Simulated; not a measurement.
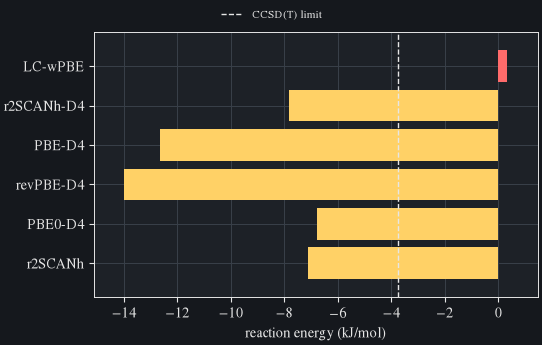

Electronic reaction energy of C₂H₆O (CCO) + BH₃S (BS) → CH₅BOS (BSCO) + CH₄ (C) (SMILES in brackets) at several levels (functionals in def2-TZVPP unless a basis is named), isolated molecules at PBE0-D4 triple-zeta geometries, minima by their frequencies, no zero-point or thermal terms. The line is frozen-core CCSD(T) at the basis limit (MP2 extrapolated from triple and quadruple zeta, plus CCSD(T) less MP2 in a smaller set). No dispersion term is added to LC-wPBE and r2SCANh.

What range do the values span, the line included?

Answer. From −14.0 kJ/mol (revPBE-D4) to 0.3 kJ/mol (LC-wPBE).

Give the values.

Answer.
| level | kJ/mol | less CCSD(T) limit |
| --- | --- | --- |
| LC-wPBE | 0.3 | 4.1 |
| r2SCANh-D4 | −7.8 | −4.1 |
| PBE-D4 | −12.7 | −8.9 |
| revPBE-D4 | −14.0 | −10.2 |
| PBE0-D4 | −6.8 | −3.0 |
| r2SCANh | −7.1 | −3.4 |
| CCSD(T) limit | −3.7 | 0.0 |

Note: one conformer of each flexible molecule.
